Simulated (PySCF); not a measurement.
# GeSi$_{2}$PH$_{7}$O$_{2}$: NMR shielding calculation

- system: GeSi$_{2}$PH$_{7}$O$_{2}$
- method: GIAO PBE0/pcSseg-1 NMR shielding, non-relativistic, gas phase (PySCF 2.14.0)

The geometry comes from this level: GFN2-xTB. Figures and captions count atoms from 1; the log counts them from 0 in places.

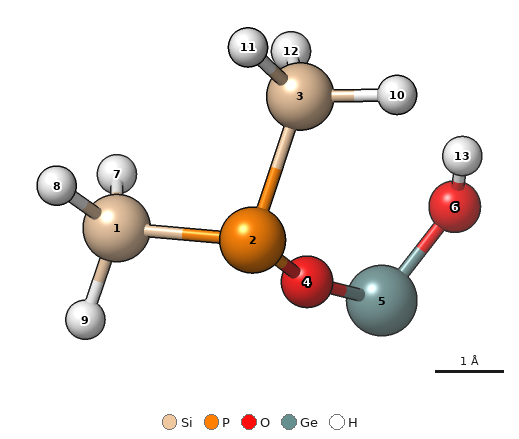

*The structure as given in the input (ball-and-stick view, seen at a tilt; atoms are numbered from 1 in the order of the input). Sticks mark near contacts.*

### The input
```
{"job": {"kind": "nmr", "xc": "PBE0", "basis": "pcSseg-1"}, "charge": 0, "multiplicity": 1}
Si    -0.970680    -1.367678    -1.599656
P      0.299444    -1.286550     0.239817
Si    -0.793296     0.238970     1.457015
O      1.508101    -0.351401    -0.384713
Ge     2.671801     0.943984    -0.732357
O      2.348412     2.159166     0.495609
H     -1.337053    -0.044310    -2.131078
H     -2.183768    -2.104286    -1.240865
H     -0.215965    -2.079236    -2.638719
H      0.060834     0.619745     2.595788
H     -2.008910    -0.412290     1.943313
H     -1.146007     1.478560     0.743277
H      1.767087     2.205326     1.252570
```

The first line tells a small driver script what to run in PySCF; the rest is the geometry in Å.

Hardware: 1 CPU thread, shared host.

Command:
```bash
OMP_NUM_THREADS=1 python <driver script> task.json out
```

### Output
```
coarse grid: 54320 points
cycle   1  E = -3150.7439264531  dE = -2.536e-01  |g| = 1.320e+00  |ddm| = 3.434e+00
cycle   2  E = -3150.1010878407  dE =  6.428e-01  |g| = 2.198e+00  |ddm| = 2.176e+00
cycle   3  E = -3150.9592237053  dE = -8.581e-01  |g| = 2.909e-01  |ddm| = 1.694e+00
cycle   4  E = -3150.9738990467  dE = -1.468e-02  |g| = 1.037e-01  |ddm| = 2.681e-01
cycle   5  E = -3150.9747950309  dE = -8.960e-04  |g| = 5.747e-02  |ddm| = 1.055e-01
cycle   6  E = -3150.9754177829  dE = -6.228e-04  |g| = 8.177e-03  |ddm| = 3.842e-02
cycle   7  E = -3150.9754265282  dE = -8.745e-06  |g| = 1.491e-03  |ddm| = 7.764e-03
final grid: 108840 points
cycle   8  E = -3150.9754456728  dE = -1.095e-07  |g| = 1.622e-03  |ddm| = 4.014e-03
cycle   9  E = -3150.9754451983  dE =  4.745e-07  |g| = 2.318e-03  |ddm| = 3.264e-03
cycle  10  E = -3150.9754461441  dE = -9.459e-07  |g| = 4.005e-04  |ddm| = 1.793e-03
cycle  11  E = -3150.9754461743  dE = -3.015e-08  |g| = 7.054e-05  |ddm| = 3.179e-04
cycle  12  E = -3150.9754461751  dE = -7.858e-10  |g| = 2.352e-05  |ddm| = 6.459e-05
```

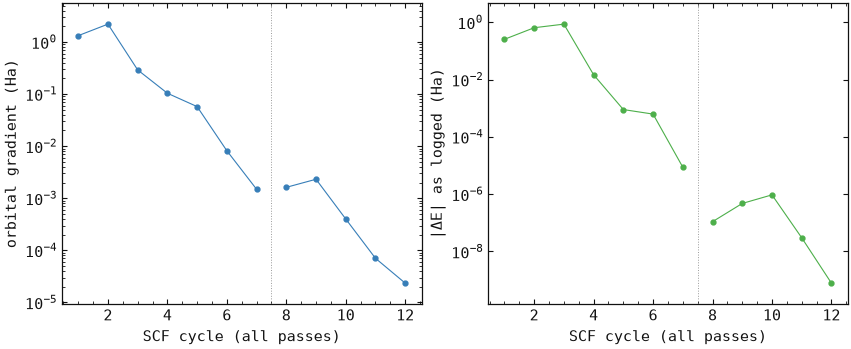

*Convergence of the self-consistent field: orbital gradient and size of the energy change against the SCF cycle. The dotted line marks the change from a coarse to the final integration grid.*

The first 7 cycles use a coarse grid, the final grid takes over at cycle 8, and the field converges after 12 cycles in all.

```
converged SCF energy = -3150.9754461751

GIAO shielding tensors (ppm)
atom      isotropic    diamagn.    paramagn.     s11        s22        s33       span
  0 Si     420.462     880.497    -460.035    365.979    422.548    472.860    106.881
  1 P      267.842     967.137    -699.295    -69.750    179.881    693.394    763.144
  2 Si     423.502     882.028    -458.526    368.375    426.209    475.922    107.547
  3 O      247.538     406.456    -158.918    136.505    245.785    360.325    223.821
  4 Ge    1341.320    2755.003   -1413.682   1038.873   1325.466   1659.621    620.748
  5 O      145.029     398.804    -253.775    -55.963    208.811    282.241    338.205
  6 H       27.364      29.962      -2.598     24.076     26.305     31.711      7.635
  7 H       27.630      29.310      -1.680     24.488     24.996     33.405      8.916
  8 H       27.125      29.104      -1.979     24.078     25.310     31.986      7.907
  9 H       27.116      31.069      -3.953     24.529     25.374     31.446      6.917
 10 H       27.647      30.131      -2.484     24.352     25.092     33.497      9.145
 11 H       27.181      31.472      -4.291     24.814     25.495     31.235      6.421
 12 H       26.654      35.055      -8.401     19.860     21.664     38.438     18.577
```

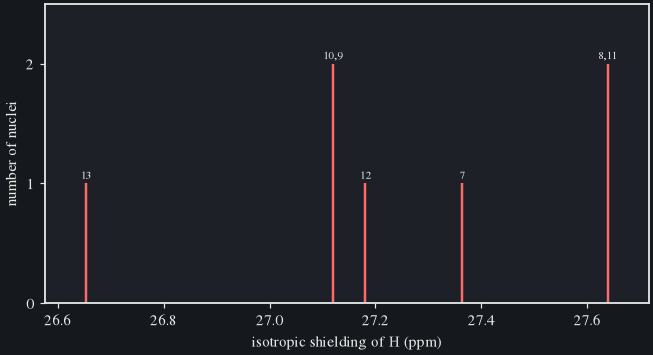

*Isotropic shieldings of the hydrogen nuclei in this fixed geometry, labelled by atom number; shielding grows to the right, so chemical shift grows to the left.*

The least shielded is H13 (26.7 ppm), the most shielded H11 (27.6 ppm).

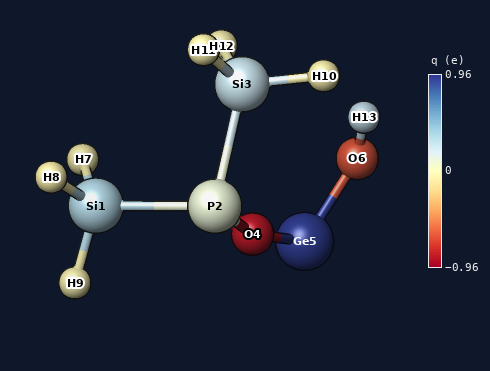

*Mulliken charges, as the colour of each atom (ball-and-stick view, seen at an oblique angle; atoms are numbered from 1 in the order of the input).*

By element: Si +0.24 to +0.32, P +0.09, O −0.85 to −0.63, Ge +0.92 and H −0.06 to +0.24 e.

### Key numbers

```csv
quantity,value
outcome,converged
total energy,−3150.975446 hartree
HOMO,−6.68 eV
LUMO,−1.65 eV
dipole moment,0.87 D
"isotropic shielding, Si",420.5 to 423.5 ppm
"isotropic shielding, P",267.8 ppm
"isotropic shielding, O",145.0 to 247.5 ppm
"isotropic shielding, Ge",1341.3 ppm
"isotropic shielding, H",26.7 to 27.6 ppm
wall time,40 s
peak memory,0.97 GiB
```

### Notes

Spin–orbit coupling is left out, which matters for the heavy atoms.

Hardware used: one thread of Arm Neoverse V1. The machine was shared with other jobs.
